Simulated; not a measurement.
## Electronic structure of C₂H₅FOSi in real space

The calculation's input:

```
crystal:
  periodic: [false, false, false]
  atoms:
    - { symbol: C, position_ang: [-0.9917, -0.5734, 0.7035] }
    - { symbol: C, position_ang: [0.3442, -0.4962, 0.1709] }
    - { symbol: O, position_ang: [0.4259, -0.4908, -1.2596] }
    - { symbol: Si, position_ang: [1.0806, 0.9803, -0.6915] }
    - { symbol: F, position_ang: [-0.0655, 2.0749, -1.0872] }
    - { symbol: H, position_ang: [-1.754, 0.023, 0.054] }
    - { symbol: H, position_ang: [-1.0569, -0.0889, 1.6987] }
    - { symbol: H, position_ang: [-1.3435, -1.5491, 0.7607] }
    - { symbol: H, position_ang: [1.04, -1.0785, 0.7886] }
    - { symbol: H, position_ang: [2.4041, 1.1476, -1.1352] }
basis:
  gaussian: { orbitals: def2-SVP }
hamiltonian:
  xc: r2scan
  dispersion: d4
relax:
  f_tol: 0.02
  max_steps: 50
output:
  orbitals: {}
```

Launched as:

```sh
dft run input.yaml --threads 2 --pin off --max-ram 3072MiB --backend cpu --events-out ev --progress --plain --runs-dir out
```

The fields are those of the run's last geometry, not of the input's.

Computed with RKS r2SCAN-D4/def2-SVP.

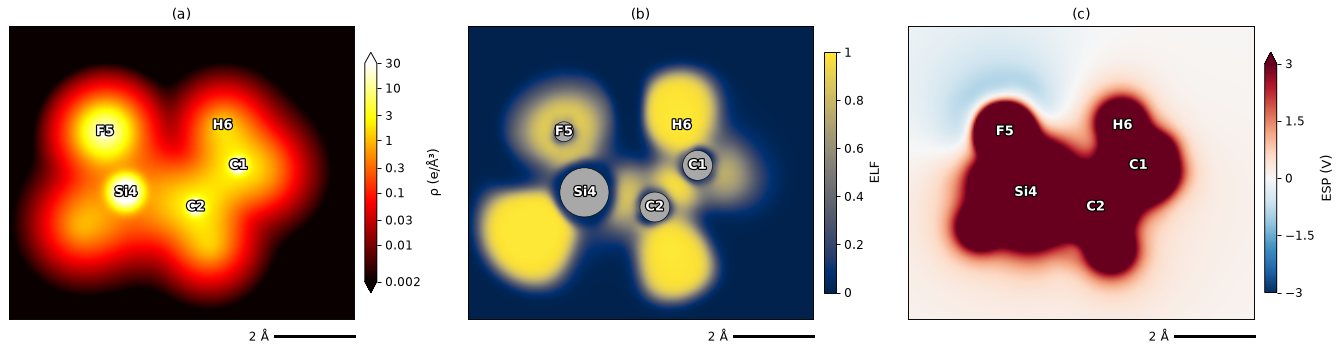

Figure 1. (a) total electron density; (b) ELF; (c) electrostatic potential on the plane of atoms C1, C2 and Si4. Grey discs cover the atomic cores in the ELF map.

### Read the bonding off the picture.

- The section cuts through C, Si, F and H sites.
- C–C (1.50 Å): ρ is about 1.7 e/Å³ halfway; the ELF peaks at about 0.95 between the atoms: localised, covalent bonding.
- Si–F (1.62 Å): ρ at the midpoint is about 1 e/Å³; the ELF peaks at about 0.85 in the valence shell of F, 0.6 Å from its nucleus, and is about 0.45 at the midpoint.
- C–Si (1.81 Å): the density is about 0.92 e/Å³ at the midpoint; the ELF peaks at about 0.85 between the atoms (a covalent bond).
- C–H (1.10 Å): ρ at the midpoint is about 1.9 e/Å³; the ELF climbs to about 1 towards the hydrogen, as it does in any bond to H: a covalent bond by its length.
- The ELF also peaks beside F5, away from the bonds: lone-pair regions.
- In this plane, outside the dense part of the molecule, the potential is most negative (−0.9 V) near F5.

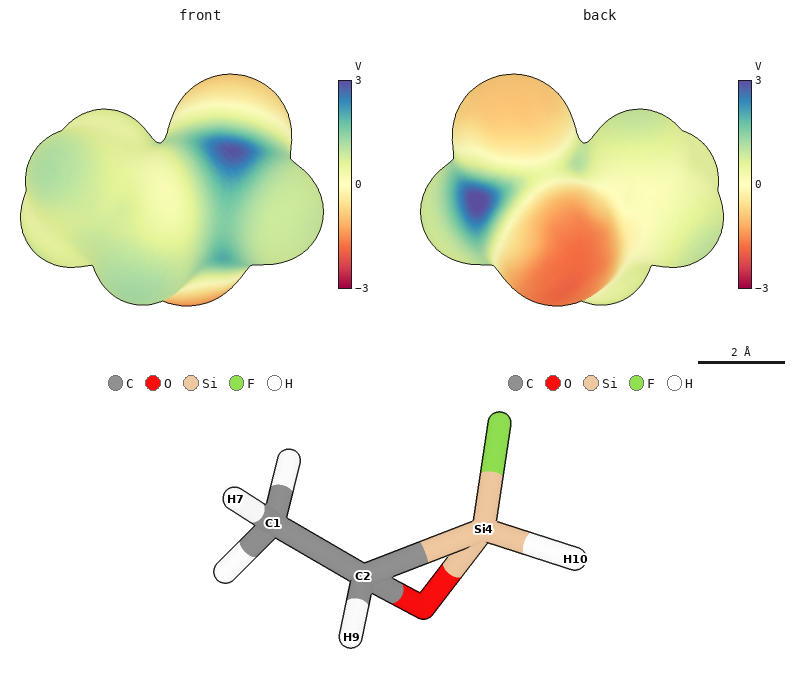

Figure 2. The electrostatic potential painted on the density surface at 0.004 e/bohr³, seen from the front and from behind; red is negative and blue positive. The bare structure is drawn below in the same view.

### Describe the electrostatic potential map.

The most negative region (about −1.9 V) lies over O3, the most positive (about +2.9 V) over Si4. O3 is a likely acceptor of a hydrogen bond.

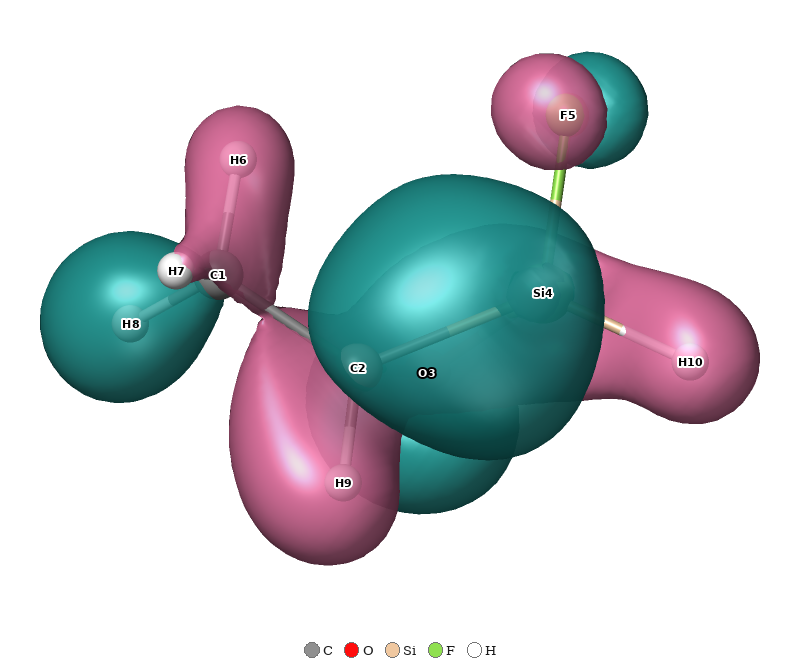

Figure 3. The HOMO at ±0.08 Å⁻³ᐟ² (teal and pink are the two phases), seen across its widest extent.

### Describe this orbital and give its energy.

It lies mainly on O3 (about 30 %), C2 (about 30 %) and Si4 (about 20 %). Its energy is −6.48 eV.

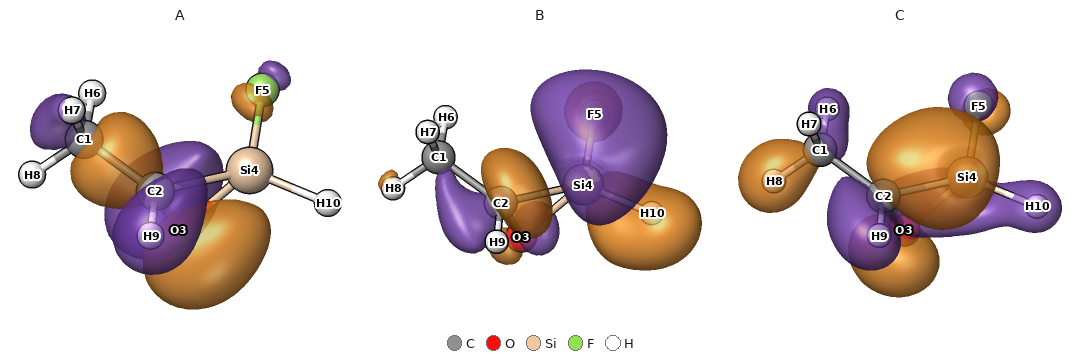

Figure 4. Three frontier orbitals at ±0.1 Å⁻³ᐟ² (orange and purple are the two phases), in no order.

### Which picture is the HOMO−1, the HOMO and the LUMO?

A is the HOMO−1 (−7.14 eV). Its weight (Hirshfeld) is mainly on O3 (about 65 %), C2 (about 10 %) and C1 (about 5 %). C is the HOMO (−6.48 eV). By Hirshfeld shares it lies mainly on O3 (about 30 %), C2 (about 30 %) and Si4 (about 20 %). B is the LUMO (−0.30 eV). It lies mainly on Si4 (about 55 %), C2 (about 15 %), H10 (about 10 %) and F5 (about 10 %).

### What is the HOMO–LUMO gap?

6.18 eV between the orbital energies.

Timing: the r2SCAN-D4/def2-SVP relaxation behind this (10 atoms in its input) took 17 s of wall time on 2 threads of Intel Xeon 6975P-C (Granite Rapids), with a peak memory of 0.18 GiB. The host was shared, so the time is rough. The program was a development build.
